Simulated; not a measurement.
**Nb2NS2 MXene monolayer in a perpendicular field**

What dipole does a perpendicular field induce in the Nb2NS2 MXene monolayer? A positive field points along +c.

Calculated with an electronic-structure code; plane-wave DFT, PBE-D3(BJ), built-in PAW (set soft_1); PAW set soft_1.

## 1. Set-up

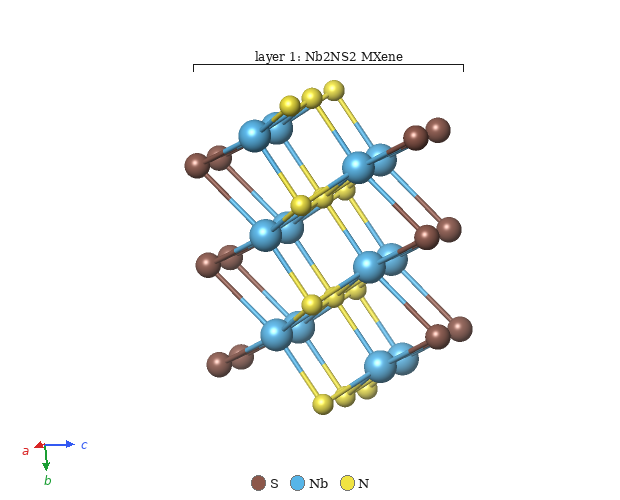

The starting structure, seen from the side, with the c axis across the page (sulfur brown, niobium blue, nitrogen yellow). 2×3×1 cells are drawn. Some periodic images of atoms are drawn too.

The cell holds 5 atoms: 2 S, 2 Nb and 1 N. Cell: a = 3.079 Å, b = 3.079 Å, c = 43.019 Å, α = 90.0°, β = 90.0°, γ = 120.0°. Vacuum lies along c.

## 2. Relaxation

The starting cell is a guess, so the in-plane lattice and the atoms are relaxed first, with the slab cut off from its images along the normal.

Contents of input.yaml:

```yaml
crystal:
  lattice:
    - [3.079076, 0.0, 0.0]
    - [-1.539538, 2.6665580362, 0.0]
    - [0.0, 0.0, 43.0189594073]
  atoms:
    - { symbol: S, position: [0.3333333333, 0.6666666667, 0.4300429451] }
    - { symbol: Nb, position: [0.6666666667, 0.3333333333, 0.4717584671], spin: 1.0 }
    - { symbol: "N", position: [0.0, 0.0, 0.5] }
    - { symbol: Nb, position: [0.3333333333, 0.6666666667, 0.5282415329], spin: 1.0 }
    - { symbol: S, position: [0.6666666667, 0.3333333333, 0.5699570549] }
  periodic: [true, true, false]
magnetization:
  spin_polarized: true
kpoints:
  mp_grid: { grid: [12, 12, 1] }
hamiltonian:
  xc: pbe
  dispersion: d3bj
  pseudopotentials: { kind: paw, paw: { folder: soft_1 } }
scf:
  occupations: { method: fermi_dirac, width: 0.05 }
  convergence: { dr2_threshold: 1.0e-09 }
relax:
  f_tol: 0.004
  max_steps: 90
  cell: {}
output:
  write_potential: true
  write_density: true
  volumetric_format: npy
```

Started as:

```console
dft run input.yaml --threads 2 --pin off --max-ram 3072MiB --backend cpu --events-out ev --progress --plain --runs-dir out
```

Numbers of over 12 decimals in the logs are rounded to 6 here.

Log:

```text
Warning: relax.cell: scf.convergence.dr2_threshold = 1e-9 eV is looser than the 1.94850445218e-10 eV advised for a relaxation that steers and ends on the stress (1e-10 eV for each atom of the cell: 5, times the square of relax.cell.stress_2d_tol = 0.05 N/m over 16.0 Å (the atoms' height at the walk's start and 5 Å past either face), 3.121e-2 GPa, over a crystal's default 0.05). What an SCF threshold leaves in a stress goes as its square root, and in the free energy as the threshold itself, and one threshold admits the most on a small cell: [figures from the program's tests cut] Set scf.convergence.dr2_threshold to 1.94850445218e-10 eV or tighter. [rest of the remark cut]
Engine: dft, aarch64-unknown-linux-gnu
Pseudopotentials: kind: paw
Pseudopotential: S, paw, valence charge 6, recommended cutoff 420 eV (normal), soft_1/S.paw
Pseudopotential: Nb, paw, valence charge 13, recommended cutoff 420 eV (normal), soft_1/Nb.paw
Pseudopotential: N, paw, valence charge 5, recommended cutoff 420 eV (normal), soft_1/N.paw
Functional definition: PBE
  parameter kappa = 0.804
  parameter beta = 0.066725
  exchange = pbe_x(kappa = kappa, mu = beta*pi^2/3)
  correlation = pbe_c(beta = beta)
Crystal: 5 atoms, lattice volume = 353.209 Å³
Basis set: ecut = 420 eV, 6875 PW (Γ), exchange–correlation on 48×48×576 points (8 copies of the dense FFT grid, shifted against one another)
Bands: 28, of which v1, the nominal top of the filled ones, is band 22 counted from 1 (21 counted from 0)
Symmetry: 12 space group operations
Space group: P-3m1 (ITA 164), of the structure as read, at distance tolerance 7.1e-5 Å
Magnetic group: BNS 164.85 (UNI 1315), of the structure as read, at distance tolerance 7.1e-5 Å
k-points: 19 of 144
Non-local potential: S, projectors of the file, l = 0: 2, l = 1: 2, l = 2: 1
Non-local potential: Nb, projectors of the file, l = 0: 3, l = 1: 2, l = 2: 2, l = 3: 1
Non-local potential: N, projectors of the file, l = 0: 2, l = 1: 2, l = 2: 1
PAW form: soft (Blöchl's): semilocal exchange-correlation on the pseudo side does not see the compensation charge
PAW one-centre angular grid: S, 110 points (default); XC on 64 Gauss nodes
PAW one-centre angular grid: Nb, 590 points (default); XC on 64 Gauss nodes
PAW one-centre angular grid: N, 110 points (default); XC on 64 Gauss nodes
Initial density: superposition of atomic densities (neutral atoms: chi_scale 0, normalization atom)
Starting moments: Σ|m| = 2 μB on 2 of 5 sites
Initial wavefunctions: pseudopotential atomic-orbital guess
Functional: x = pbe(κ = 0.804, μ = 0.219515), c = pbe(β = 0.066725)
SCF iter   1: F=—  HF=-11302.361780 eV  |F-HF|=—  |Δ(HF+E_count)|=         —  Δρ=3.09e-2 (↑3.09e-2 ↓2.61e-2)  dr2=1.48e1  dr2_m=1.36e-1  M=0.724 μB ∫|m|=0.897 μB  β_m=0.30  ethr=3.10e-3  ⟨swp⟩=17.6  Hψ=9589  notcnv=0
Mixer restart at iter 1: flushing history
preconditioner: auto → LDOS  [metal: Δε(μ)=0.030 eV  Ē_g=9.323 eV  σ=0.050 eV  W_gap=0.15  n_scr=26 (ndim 8)  ℏωp=10.3 eV  f_vac=0.768  D(μ)=2.49/eV (n_scr^D=14)]
spin=Collinear: LDOS preconditioning applied to the charge; magnetization (m = ρ↑ − ρ↓) channel mixes plain (no charge-response kernel on spin).
SCF iter   2: F=—  HF=-11300.260349 eV  |F-HF|=—  |Δ(HF+E_count)|=    2.10e0  Δρ=2.00e-2 (↑2.00e-2 ↓1.67e-2)  dr2=6.19e0  dr2_m=7.98e-2  M=0.606 μB ∫|m|=0.780 μB  β_m=0.54  ethr=3.10e-3  ⟨swp⟩=4.4  Hψ=2946  notcnv=0  defer=29
SCF iter   3: F=—  HF=-11299.194596 eV  |F-HF|=—  |Δ(HF+E_count)|=    1.07e0  Δρ=3.43e-3 (↑3.13e-3 ↓3.43e-3)  dr2=8.22e-2  dr2_m=1.31e-2  M=0.301 μB ∫|m|=0.449 μB  β_m=0.61  ethr=3.10e-3  ⟨swp⟩=4.8  Hψ=2861  notcnv=0  defer=30
SCF iter   4: F=—  HF=-11299.263174 eV  |F-HF|=—  |Δ(HF+E_count)|=         —  Δρ=2.37e-3 (↑2.37e-3 ↓2.04e-3)  dr2=8.52e-3  dr2_m=1.39e-2  M=0.071 μB ∫|m|=0.156 μB  β_m=0.61  ethr=1.91e-4  ⟨swp⟩=4.7  Hψ=3295  notcnv=0  defer=24
SCF iter   5: F=—  HF=-11299.265005 eV  |F-HF|=—  |Δ(HF+E_count)|=   1.83e-3  Δρ=1.07e-3 (↑1.07e-3 ↓9.46e-4)  dr2=1.09e-3  dr2_m=3.12e-3  M=0.034 μB ∫|m|=0.087 μB  β_m=0.81  ethr=1.98e-5  ⟨swp⟩=4.0  Hψ=2717  notcnv=0  defer=24
SCF iter   6: F=—  HF=-11299.265968 eV  |F-HF|=—  |Δ(HF+E_count)|=   9.63e-4  Δρ=2.63e-4 (↑1.95e-4 ↓2.63e-4)  dr2=1.69e-4  dr2_m=1.40e-4  M=0.006 μB ∫|m|=0.023 μB  β_m=0.80  ethr=2.52e-6  ⟨swp⟩=3.5  Hψ=2591  notcnv=0  defer=24
SCF iter   7: F=—  HF=-11299.266007 eV  |F-HF|=—  |Δ(HF+E_count)|=   3.95e-5  Δρ=5.92e-5 (↑5.73e-5 ↓5.92e-5)  dr2=3.97e-6  dr2_m=1.00e-5  M=0.001 μB ∫|m|=0.007 μB  β_m=0.86  ethr=3.93e-7  ⟨swp⟩=3.4  Hψ=2534  notcnv=0  defer=24
SCF iter   8: F=—  HF=-11299.266019 eV  |F-HF|=—  |Δ(HF+E_count)|=   1.16e-5  Δρ=1.48e-5 (↑1.48e-5 ↓1.30e-5)  dr2=2.16e-6  dr2_m=4.12e-7  M=-0.000 μB ∫|m|=0.001 μB  β_m=0.86  ethr=9.24e-9  ⟨swp⟩=4.5  Hψ=3106  notcnv=0  defer=24
SCF iter   9: F=—  HF=-11299.266019 eV  |F-HF|=—  |Δ(HF+E_count)|=   6.24e-7  Δρ=4.92e-6 (↑4.54e-6 ↓4.92e-6)  dr2=1.39e-7  dr2_m=5.20e-8  M=-0.000 μB ∫|m|=0.000 μB  β_m=0.86  ethr=5.03e-9  ⟨swp⟩=3.9  Hψ=2472  notcnv=0  defer=24
SCF iter  10: F=—  HF=-11299.266020 eV  |F-HF|=—  |Δ(HF+E_count)|=   3.59e-7  Δρ=1.29e-6 (↑1.27e-6 ↓1.29e-6)  dr2=2.28e-9  dr2_m=4.74e-9  M=-0.000 μB ∫|m|=0.000 μB  β_m=0.93  ethr=3.24e-10  ⟨swp⟩=3.4  Hψ=2580  notcnv=0  defer=24
SCF iter  11: F=—  HF=-11299.266020 eV  |F-HF|=—  |Δ(HF+E_count)|=   4.42e-8  Δρ=3.07e-7 (↑2.41e-7 ↓3.07e-7)  dr2=4.76e-10  dr2_m=1.65e-10  M=-0.000 μB ∫|m|=0.000 μB  β_m=0.91  ethr=5.31e-12  ⟨swp⟩=4.8  Hψ=3223  notcnv=0  defer=24
SCF iter  12: F=-11299.266020 eV  HF=-11299.266020 eV  |F-HF|=1.58e-9  |Δ(HF+E_count)|=   2.05e-9  Δρ=8.73e-8 (↑8.73e-8 ↓8.35e-8)  dr2=9.67e-11  dr2_m=8.23e-12  M=-0.000 μB ∫|m|=0.000 μB  ethr=1.11e-12  ⟨swp⟩=9.0  Hψ=9112  notcnv=0
WARN: the starting moments were not kept: the SCF closed with an absolute magnetisation of 4.2e-6 μB, where they sum to 2 μB in size (2 sites). That is at most 0.1 of that sum. Measured as dr2_m measures the in/out step, that magnetisation stands 1.7e-12 eV from none, at or under the dr2_threshold of 1.0e-9 eV: it is no larger than a step whose dr2_m would equal this threshold. The system may hold no moment; this SCF [...]
SCF 1 converged in 12 iterations: F = -11299.266020 eV  dr2 = 9.67e-11
  greatest PAW one-centre occupation: 0.998 electrons in one spin orbital (limit 2), on the Nb atom at site 3 (counted from 0), in its partial waves of l = 0
[...]
relax step   8: F+E_penalty+E_count = -11299.93269487 eV  Δ(F+E_penalty+E_count) = -3.025e-5 eV  max|allowed force component| = 1.084e-3 eV/Å  Δτ_max = 0.0018 Å  P = +0.015 N/m  Ω = 399.114 Å³  energy of the carried Pulay correction = -5.734e-5 eV  fix = [c, alpha, beta]  reactions: c +0.000 N/m  (8 SCF iters, accepted)
iter 1 solved again at ethr=5.46e-7 eV; its pass at ethr=3.10e-3 eV (dr2=2.35e-4 eV) is discarded
SCF iter   1: F=—  HF=-11299.932601 eV  |F-HF|=—  |Δ(HF+E_count)|=         —  Δρ=5.21e-6 (↑5.21e-6 ↓5.21e-6)  dr2=4.13e-8  dr2_m=2.99e-12  M=0.000 μB ∫|m|=0.000 μB  β_m=0.65  ethr=5.46e-7  ⟨swp⟩=6.6  Hψ=14850  notcnv=0
eigensolver tolerance schedule: the retry pair's looser diagonalisation over-reported the residual by 5693.43 of it (diagonalisation noise at an unbounded share of the residual, at the tolerance the schedule requests for it); recorded, not acted on — ethr = c·dr2/N_el stays at c = 1.0e-1
preconditioner: auto → Resta (q_TF=auto, 1.882 Å⁻¹)  ε∞=2.4  [insulator: Δε(μ)=0.215 eV  Ē_g=8.274 eV  σ=0.050 eV  W_gap=0.72  n_scr=24 (ndim 8)  ℏωp=9.7 eV  f_vac=0.785  D(μ)=1.26/eV (n_scr^D=10)  ε∞_Penn≈2.4  vacuum switching on, ρ_ref=5.0e-3 e/Å³]
spin=Collinear: Resta preconditioning applied to the charge; magnetization (m = ρ↑ − ρ↓) channel mixes plain (no charge-response kernel on spin).
SCF iter   2: F=—  HF=-11299.932720 eV  |F-HF|=—  |Δ(HF+E_count)|=   1.19e-4  Δρ=2.08e-6 (↑2.08e-6 ↓2.07e-6)  dr2=8.74e-8  dr2_m=8.08e-13  M=0.000 μB ∫|m|=0.000 μB  β_m=0.30  ethr=9.60e-11  ⟨swp⟩=6.5  Hψ=4430  notcnv=0
SCF iter   3: F=—  HF=-11299.932696 eV  |F-HF|=—  |Δ(HF+E_count)|=   2.34e-5  Δρ=2.54e-6 (↑2.54e-6 ↓2.54e-6)  dr2=1.25e-8  dr2_m=1.12e-12  M=-0.000 μB ∫|m|=0.000 μB  β_m=0.65  ethr=9.60e-11  ⟨swp⟩=2.7  Hψ=1464  notcnv=0
SCF iter   4: F=—  HF=-11299.932744 eV  |F-HF|=—  |Δ(HF+E_count)|=   4.82e-5  Δρ=1.02e-6 (↑1.02e-6 ↓1.02e-6)  dr2=4.92e-9  dr2_m=2.99e-13  M=-0.000 μB ∫|m|=0.000 μB  β_m=0.58  ethr=2.90e-11  ⟨swp⟩=4.6  Hψ=2451  notcnv=0
SCF iter   5: F=—  HF=-11299.932761 eV  |F-HF|=—  |Δ(HF+E_count)|=   1.64e-5  Δρ=3.78e-7 (↑3.78e-7 ↓3.77e-7)  dr2=7.99e-9  dr2_m=3.59e-14  M=-0.000 μB ∫|m|=0.000 μB  β_m=0.49  ethr=1.15e-11  ⟨swp⟩=4.7  Hψ=2817  notcnv=0
SCF iter   6: F=—  HF=-11299.932761 eV  |F-HF|=—  |Δ(HF+E_count)|=   5.59e-7  Δρ=2.27e-7 (↑2.26e-7 ↓2.27e-7)  dr2=2.50e-9  dr2_m=1.92e-14  M=-0.000 μB ∫|m|=0.000 μB  β_m=0.74  ethr=1.15e-11  ⟨swp⟩=2.1  Hψ=1331  notcnv=0
SCF iter   7: F=-11299.932761 eV  HF=-11299.932761 eV  |F-HF|=6.17e-9  |Δ(HF+E_count)|=   1.20e-7  Δρ=3.23e-8 (↑3.08e-8 ↓3.23e-8)  dr2=2.47e-11  dr2_m=3.49e-15  M=-0.000 μB ∫|m|=0.000 μB  ethr=2.33e-12  ⟨swp⟩=13.3  Hψ=9564  notcnv=0
the starting moments were not kept: the SCF closed with an absolute magnetisation of 9.4e-8 μB, where they sum to 2 μB in size (2 sites). That is at most 0.1 of that sum. Measured as dr2_m measures the in/out step, that magnetisation stands 1.0e-15 eV from none, at or under the dr2_threshold of 1.0e-9 eV: it is no larger than a step whose dr2_m would equal this threshold.
SCF 9 converged in 7 iterations: F = -11299.932761 eV  dr2 = 2.47e-11
relax step   9: F+E_penalty+E_count = -11299.93276149 eV  Δ(F+E_penalty+E_count) = -6.662e-5 eV  max|allowed force component| = 1.095e-3 eV/Å  Δτ_max = 0.0000 Å  P = +0.016 N/m  Ω = 399.114 Å³  fix = [c, alpha, beta]  reactions: c +0.000 N/m  stress off target by 1.56e-2 N/m on what of the cell is left free  SCF on the basis re-selected at this cell (its energy is not comparable with the rows above)  (7 SCF iters)
basis re-selected at this cell: Δ(F+E_penalty+E_count) = -6.662e-5 eV, ΔP = +0.000 N/m vs the last step (what re-selecting the basis moved, of the pressure what is left beyond the Pulay correction that the steps carried, after the strain that the cell walked since its last selection, with what the two solves' SCF thresholds leave and, on support functions, any second-order correction that the steps lacked; it is no m [...]
WARN: The input density's exchange-correlation potential varies sharply where the density is thin. Do not read a vacuum level from v_tot or v_xc, or from such a field of the output density. On a cell that repeats whose density bears no net charge and no dipole along the vacuum's axis use v_es (v_loc + v_h of the components); under efield.dipole_correction with no amplitude use v_es + v_field, which holds any external [...]
SCF converged after 7 iterations
Magnetization: -0.0000 μB (21.5000 up, 21.5000 down)
Absolute magnetization: 0.0000 μB (∫|ρ↑−ρ↓|, with the PAW one-centre terms)
Spin contamination: 0.0000 ħ² per cell (⟨S²⟩ above its minimum at these occupations)
Per-site moments (μB) at R_I (Å): [(7.81770476355008e-9, 1.023489), (-1.1492430212705939e-8, 0.910398), (2.1835327853524398e-8, 0.910398), (-1.149243024003628e-8, 0.910398), (7.817704800998774e-9, 1.023489)]
Free energy (F): -11299.932761 eV
Harris-Foulkes:  -11299.932761 eV  (|F-HF|=6.17e-9)
Internal energy: -11299.921575 eV  (E = F + TS)
E sigma→0 (E₀):  -11299.927168 eV
Entropy (-TS):   -0.011186 eV (-2.237 meV/atom)
Fermi energy:    -5.396191 eV
--- Per-component energies (eV) ---
  E_band       = -1006.357399
  E_kinetic    = 1088.415592
  E_local      = -159008.492562  (includes V_loc(G=0)·N_el)
  E_nonlocal   = 290.355302
  E_hartree    = 78770.465025
  E_xc         = -570.688670
  E_vxc        = -644.757409  (∫ρ·V_xc dr)
  E_paw        = -7508.009774  (= ΣΔE_a)
  E_vpaw       = -272.810182  (= ΣTr[D̂ρ^β])
  E_aug_tail   = 0.000960  (compensation charges beyond the density's cutoff)
  E_ewald      = 75639.900439
  E_disp       = -1.867886  (pairwise vdW)
  E_smearing   = -0.011186  (= −TS)
  E_closure    = 0.000000  (closes the sum)
  Σ components = -11299.932761   (vs F -11299.932761, Δ=0.00e0)
--- Forces (eV/Å), atoms counted from 1 ---
  atom   1  S      0.00000000    -0.00000000    -0.00032215
  atom   2  Nb     0.00000000     0.00000000    -0.00109505
  atom   3  N     -0.00000000     0.00000000     0.00000000
  atom   4  Nb     0.00000000    -0.00000000     0.00109505
  atom   5  S      0.00000000     0.00000000     0.00032215
  max |Σ_I F_I| component: 1.39e-17 eV/Å
--- 2D stress c σ (N/m, compression-positive) ---
        0.015632      -0.000000      -0.000000
       -0.000000       0.015632      -0.000000
       -0.000000      -0.000000       0.000000
  P = ½ c Tr σ = 0.0156 N/m
--- Band table (eV; the first three rows and the last of 38) ---
  k-point 0 ↑: bands = [... 18 lower, -6.7533, -6.7533, -6.1378, -6.1378, -5.7430, -4.6304, -4.2718, -4.2718, ... 2 higher]
  k-point 1 ↑: bands = [... 18 lower, -7.2232, -7.1167, -6.3208, -5.8010, -5.4930, -4.4305, -4.1960, -4.1623, ... 2 higher]
  k-point 2 ↑: bands = [... 18 lower, -7.4094, -7.3478, -6.8658, -5.5156, -5.1395, -4.3494, -3.7147, -3.7023, ... 2 higher]
  k-point 18 ↓: bands = [... 18 lower, -8.8782, -8.8782, -5.4925, -5.4925, -4.9903, -3.2007, -3.2007, -2.7898, ... 2 higher]
  the weakly bound empty levels are not read free of the cell's end (no_gap_told)
--- Relaxed structure (7 steps of the walk, 7 accepted, 2 SCFs on fresh bases) ---
  F+E_penalty+E_count = -11299.93276149 eV   max|allowed force component| = 1.095e-3 eV/Å   (the final SCF, on the basis selected at the relaxed cell)
  cell:  # Å, volume = 399.1137 Å³
    - [3.273053, 0, 0]
    - [-1.636527, 2.834547, 0]
    - [0, 0, 43.0189594073]
  atoms:
    - { symbol: S, position: [0.333333, 0.666667, 0.436120] }
    - { symbol: Nb, position: [0.666667, 0.333333, 0.473496] }
    - { symbol: N, position: [0, 0, 0.500000] }
    - { symbol: Nb, position: [0.333333, 0.666667, 0.526504] }
    - { symbol: S, position: [0.666667, 0.333333, 0.563880] }
```

Wall time 2.1 min (2 threads of Arm Neoverse V2, shared host); peak memory 0.82 GiB.

Step by step:

| step | energy less that of the first step (eV) | largest force component (eV/Å) | volume (Å³) |
| --- | --- | --- | --- |
| 1 | 0.0000 | 1.4228 | 353.21 |
| 2 | -0.5703 | 0.5247 | 380.99 |
| 3 | -0.6129 | 0.5470 | 405.66 |
| 4 | -0.6557 | 0.0801 | 399.18 |
| 5 | -0.6562 | 0.0061 | 398.47 |
| 6 | -0.6562 | 0.0001 | 398.54 |
| 7* | -0.6666 | 0.0006 | 398.54 |
| 8 | -0.6667 | 0.0011 | 399.11 |
| 9* | -0.6667 | 0.0011 | 399.11 |

Relaxation steps marked * repeat the geometry before them on a plane-wave basis chosen anew for their cell, so energy and pressure can jump there.

The run keeps the 12 symmetry operations that it works with, so distortions that break them were not tested.

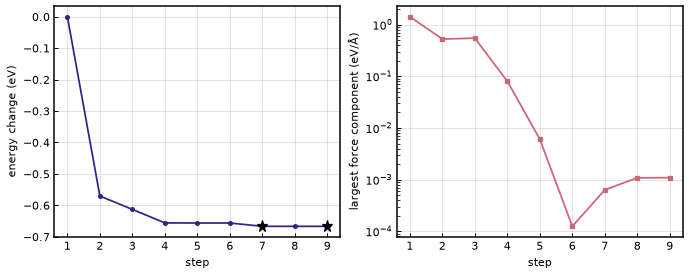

Energy and largest force along the relaxation. Stars mark steps on a basis chosen anew.

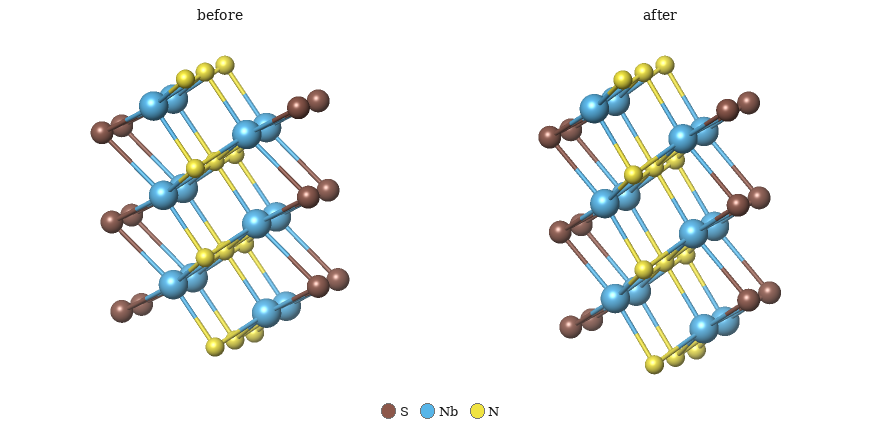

The structure before and after the relaxation, drawn at the same scale.

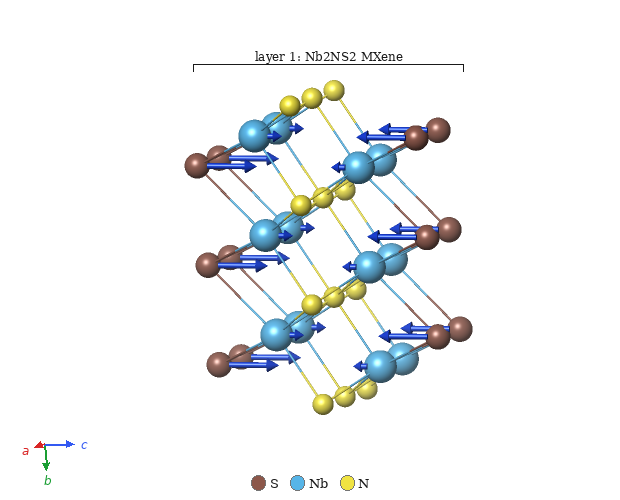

Displacements in the relaxation, exaggerated, measured against the changing cell; the longest in the cell stands for 0.26 Å. 2×3×1 cells are drawn. Some periodic images of atoms are drawn too.

| cell as run | before | after | change |
| --- | --- | --- | --- |
| a (Å) | 3.079 | 3.273 | +6.3 % |
| b (Å) | 3.079 | 3.273 | +6.3 % |

The atoms that moved most (Å, along periodic axes as changes of fractional coordinates times the final cell, across vacuum about the mean position):

| atom | dx | dy | dz | length |
| --- | --- | --- | --- | --- |
| S1 | 0.000 | 0.000 | 0.261 | 0.261 |
| S5 | 0.000 | 0.000 | -0.261 | 0.261 |
| Nb4 | 0.000 | 0.000 | -0.075 | 0.075 |
| Nb2 | 0.000 | 0.000 | 0.075 | 0.075 |

Final coordinates:

```xyz
5
Lattice="3.2731 0.0000 0.0000 -1.6365 2.8345 0.0000 0.0000 0.0000 43.0190" Properties=species:S:1:pos:R:3
S     0.0000    1.8897   18.7614
Nb    1.6365    0.9448   20.3693
N     0.0000    0.0000   21.5095
Nb    0.0000    1.8897   22.6497
S     1.6365    0.9448   24.2576
```

Numbers from this step:

- energy at zero smearing: -11299.9272 eV

The lattice constant a goes from 3.079 to 3.273 Å.

[end of part 1 of 2]

[Logs are printed without paths, hosts, clocks, repeated set-up lines and the standing remarks that a program may print on its own settings, such as how far it seeks lower states.]

[Hosts, paths, dates, database ids (printed as entryN), source tags and the programs' standing remarks are cut or masked in the printed files.]

[Maps of the electrostatic potential energy from the program leave out the sawtooth potential of an applied field or a dipole correction, so their vacuum need not be flat; planar profiles and work functions include it.]
